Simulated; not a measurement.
# LiH (001) on SrIrO3(001): work function and capacitance, part 8 of 8

Aim: how a film of LiH (001) changes the work function of SrIrO3(001), and how thick it looks to a field.

Plane-wave DFT, LDA, built-in PAW (the session's first sound run).

So far. Step 21 (Field on, atoms free, 35 atoms, units 5, field 0.1 V/Å): The dipole is 0.0256 e·Å. Step 22 (Relaxing in the field, 35 atoms, units 5, field -0.1 …): The dipole is -0.393 e·Å.

### 24. Varying the input

This step: plane-wave DFT, LDA, built-in PAW.

System of this step: 1 unit of LiH (001) on SrIrO3(001). The cell holds 19 atoms: 3 Sr, 9 O, 3 Ir, 2 Li and 2 H. Cell: a = 4.080 Å, b = 4.080 Å, c = 29.622 Å, α = 90.0°, β = 90.0°, γ = 90.0°. Regions: metal, 15 atoms (3 Sr, 9 O and 3 Ir); film, 4 atoms (2 Li and 2 H). Vacuum lies along c.

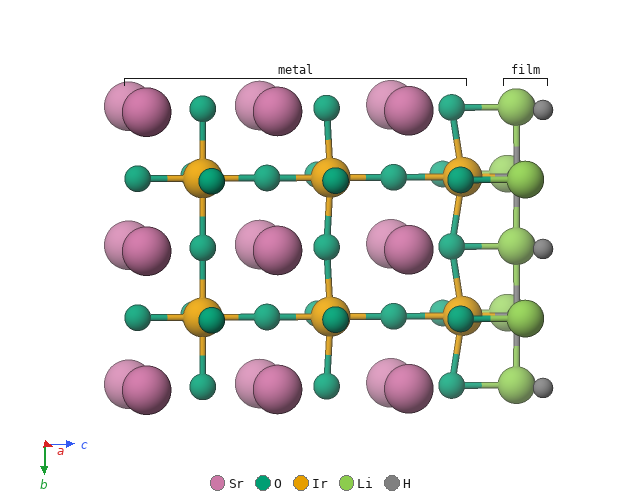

The cell of this step (strontium pink, oxygen teal, iridium orange, lithium green, hydrogen grey). 1×2×1 cells are drawn. Some periodic images of atoms are drawn too.

A run with a changed input: it repeats the earlier run at 0.1 V/Å, 1 unit with efield.dipole_correction from true to false.

File input.yaml:

```yaml
crystal:
  lattice:
    - [4.0800000039, 0.0, 0.0]
    - [0.0, 4.0800000039, 0.0]
    - [0.0, 0.0, 29.6224718662]
  atoms:
    - { symbol: Sr, position: [0.0, 0.0, 0.303823396] }
    - { symbol: O, position: [0.5, 0.5, 0.303823396] }
    - { symbol: Ir, position: [0.5, 0.5, 0.3687907755] }
    - { symbol: O, position: [0.0, 0.5, 0.3687907755] }
    - { symbol: O, position: [0.5, 0.0, 0.3687907755] }
    - { symbol: Sr, position: [0.0, 0.0, 0.4344930688] }
    - { symbol: O, position: [0.5, 0.5, 0.432893758] }
    - { symbol: Ir, position: [0.5, 0.5, 0.4963525082] }
    - { symbol: O, position: [0.0, 0.5, 0.4924170447] }
    - { symbol: O, position: [0.5, 0.0, 0.4924170447] }
    - { symbol: Sr, position: [0.0, 0.0, 0.5654988354] }
    - { symbol: O, position: [0.5, 0.5, 0.5592901481] }
    - { symbol: Ir, position: [0.5, 0.5, 0.6280233694] }
    - { symbol: O, position: [0.0, 0.5, 0.6172714901] }
    - { symbol: O, position: [0.5, 0.0, 0.6172714901] }
    - { symbol: Li, position: [0.5, 0.0, 0.6818706094] }
    - { symbol: Li, position: [0.0, 0.5, 0.6818706094] }
    - { symbol: H, position: [0.5, 0.5, 0.6823490689] }
    - { symbol: H, position: [0.0, 0.0, 0.6994858014] }
kpoints:
  mp_grid: { grid: [8, 8, 1] }
hamiltonian:
  xc: lda
scf:
  occupations: { method: fermi_dirac, width: 0.1 }
  convergence: { dr2_threshold: 1.0e-10 }
efield:
  axis: 3
  dipole_correction: false
  ramp_position: 0.9513
  ramp_width: 0.0606
  amplitude: 0.1
output:
  write_potential: true
  write_density: true
  volumetric_format: npy
```

Started as:

```
dft run input.yaml --threads 4 --pin off --max-ram 12288MiB --backend cpu --events-out ev --progress --plain --runs-dir out
```

Numbers of over 12 decimals in the logs are rounded to 6 here.

Log:

```text
[...]
Crystal: 19 atoms, lattice volume = 493.108 Å³
Basis set: ecut = 420 eV, 9643 PW (Γ)
Bands: 91, of which v1, the nominal top of the filled ones, is band 72 counted from 1 (71 counted from 0)
Symmetry: 8 space group operations
[...]
k-points: 15 of 64
[...]
SCF iter   1: F=—  HF=-50757.621811 eV  |F-HF|=—  |Δ(HF+E_count)|=         —  Δρ=1.77e-2  dr2=7.36e0  ethr=1.77e-3  p=-0.149 e·Å  V_vac-E_F(+/−)=4.22/1.37 eV  ⟨swp⟩=9.1  Hψ=7225  notcnv=0  defer=69
[...]
SCF iter  18: F=-50757.343693 eV  HF=-50757.343693 eV  |F-HF|=1.38e-10  |Δ(HF+E_count)|=  1.82e-10  Δρ=8.25e-8  dr2=8.93e-11  ethr=1.00e-12  p=-0.231 e·Å  V_vac-E_F(+/−)=4.58/1.65 eV  ⟨swp⟩=16.1  Hψ=6415  notcnv=0
SCF 1 converged in 18 iterations: F = -50757.343693 eV  dr2 = 8.93e-11
[...]
SCF converged after 18 iterations
Free energy (F): -50757.343693 eV
[...]
Internal energy: -50756.952671 eV  (E = F + TS)
E sigma→0 (E₀):  -50757.148182 eV
Entropy (-TS):   -0.391022 eV (-20.580 meV/atom)
Fermi energy:    3.213096 eV
Dipole field:    D = -0.084649 V/Å  (p = -0.230676 e·Å, saw-weighted)
Work function:   not extracted (applied field tilts the vacuum); planar V_es + V_field profile in the machine report
[...]
--- Band table (eV; the first three rows and the last of 15) ---
  k-point 0: bands = [... 68 lower, 1.6657, 2.1379, 2.1379, 2.5616, 2.5746, 3.1973, 3.1973, 3.2263, ... 15 higher]
  k-point 1: bands = [... 68 lower, 1.6580, 2.0663, 2.1263, 3.0172, 3.0562, 3.1879, 3.2119, 3.5244, ... 15 higher]
  k-point 2: bands = [... 68 lower, 2.0863, 2.2213, 2.2574, 3.1237, 3.1679, 3.3106, 3.4938, 3.8857, ... 15 higher]
  k-point 14: bands = [... 68 lower, 3.3332, 3.5201, 3.6451, 3.6451, 3.7011, 5.3324, 6.2712, 6.2712, ... 15 higher]
```

Run time: 40 s. Hardware: 4 threads of Arm Neoverse V1, shared host; peak memory 1.6 GiB; 2.7 min of CPU time.

| quantity | this run | earlier run | difference |
| --- | --- | --- | --- |
| dipole along the normal (e·Å) | -0.2307 | -0.1074 | -0.12 |

With the dipole correction off, the periodic images add a field of their own to the typed one.

It moves by -0.123 e·Å.

These numbers are not those of the isolated slab.

### 25. The same run with other settings

This step: plane-wave DFT, LDA, built-in PAW, but for the change named below.

Another changed input: it repeats the earlier run at 0.1 V/Å, 1 unit with hamiltonian.xc from lda to pbesol, scf.eigensolver.kind to davidson, scf.occupations.method from fermi_dirac to gaussian and scf.occupations.width from 0.1 to 0.15.

input.yaml, as its differences from that of step 24:

```diff
@@ -28,9 +28,10 @@
 hamiltonian:
-  xc: lda
+  xc: pbesol
 scf:
-  occupations: { method: fermi_dirac, width: 0.1 }
+  occupations: { method: gaussian, width: 0.15 }
   convergence: { dr2_threshold: 1.0e-10 }
+  eigensolver: { kind: davidson }
 efield:
   axis: 3
-  dipole_correction: false
+  dipole_correction: true
   ramp_position: 0.9513
```

Log:

```text
[...]
Crystal: 19 atoms, lattice volume = 493.108 Å³
Basis set: ecut = 420 eV, 9643 PW (Γ)
Bands: 91, of which v1, the nominal top of the filled ones, is band 72 counted from 1 (71 counted from 0)
Symmetry: 8 space group operations
[...]
k-points: 15 of 64
[...]
SCF iter  34: F=-51360.132712 eV  HF=-51360.132712 eV  |F-HF|=1.67e-10  |Δ(HF+E_count)|=  3.64e-11  Δρ=9.94e-8  dr2=6.41e-11  ethr=3.39e-12 (applied; sched 1.00e-12)  p=-0.121 e·Å  D=-4.43e-2 V/Å  ΔV_dip=1.31 eV  dr2_dipole=1.63e-12  V_vac-E_F(+/−)=4.94/0.90 eV  ⟨swp⟩=2.2  Hψ=2473  notcnv=0
[...]
SCF 1 converged in 34 iterations: F = -51360.132712 eV  dr2 = 6.41e-11
[...]
SCF converged after 34 iterations
Free energy (F): -51360.132712 eV
[...]
Internal energy: -51359.969530 eV  (E = F + TS)
E sigma→0 (E₀):  -51360.051121 eV
Entropy (-TS):   -0.163182 eV (-8.589 meV/atom)
Fermi energy:    3.409597 eV
Dipole field:    D = -0.044279 V/Å  (p = -0.120665 e·Å, saw-weighted, corrected)
Work function:   not extracted (applied field tilts the vacuum); planar V_es + V_field profile in the machine report
[...]
--- Band table (eV; the first three rows and the last of 15) ---
  k-point 0: bands = [... 68 lower, 1.8849, 2.3388, 2.3388, 2.7729, 2.7988, 3.3949, 3.3949, 3.4427, ... 15 higher]
  k-point 1: bands = [... 68 lower, 1.8737, 2.2680, 2.3274, 3.2261, 3.2797, 3.3855, 3.4158, 3.6082, ... 15 higher]
  k-point 2: bands = [... 68 lower, 2.2894, 2.4341, 2.4620, 3.3264, 3.3656, 3.5233, 3.7101, 4.0334, ... 15 higher]
  k-point 14: bands = [... 68 lower, 3.5378, 3.7242, 3.8441, 3.8441, 3.9134, 5.5762, 6.4929, 6.4929, ... 15 higher]
```

It took 72 s on 4 threads; peak memory 1.6 GiB; 4.8 min of CPU time.

Numbers from this step:

```yaml
energy_at_zero_smearing: -51360.0511 eV
dipole_along_the_normal: -0.1207 e·Å
```

| quantity | this run | earlier run | difference |
| --- | --- | --- | --- |
| dipole along the normal (e·Å) | -0.1207 | -0.1074 | -0.013 |

It moves by -0.0133 e·Å.

### 26. Outcome

- work function of the strained metal: 5.35 eV
- work function with 1 unit: 4.48 eV
- work function with 2 units: 3.56 eV
- work function with 3 units: 3.80 eV
- work function with 5 units: 3.78 eV

In words: The thickest film changes the work function by -1.58 eV, to 3.78 eV; no ε of the film was obtained. The change is set by the first layers and then levels off. A fall is what compression of the metal's electron tail, or electrons passing from film to metal, would give. In some field runs the program warns of electrons in the vacuum, so the response of those films is left out. Film thickness counts from the metal's top layer to the film's top atom, and the fit includes the thinnest film, which has no interior. The metal is strained by 3.3 % against its tabulated lattice to fit the film, and one registry was run. In 6 runs of the series (0.1 V/Å) the program warns that electrons reach the sawtooth's ramp, which makes dipole and work function less sure.

[Logs are printed without paths, hosts, clocks, repeated set-up lines and the standing remarks that a program may print on its own settings, such as how far it seeks lower states.]

[Hosts, paths, dates, database ids (printed as entryN), source tags and the programs' standing remarks are cut or masked in the printed files.]

[Maps of the electrostatic potential energy from the program leave out the sawtooth potential of an applied field or a dipole correction, so their vacuum need not be flat; planar profiles and work functions include it.]
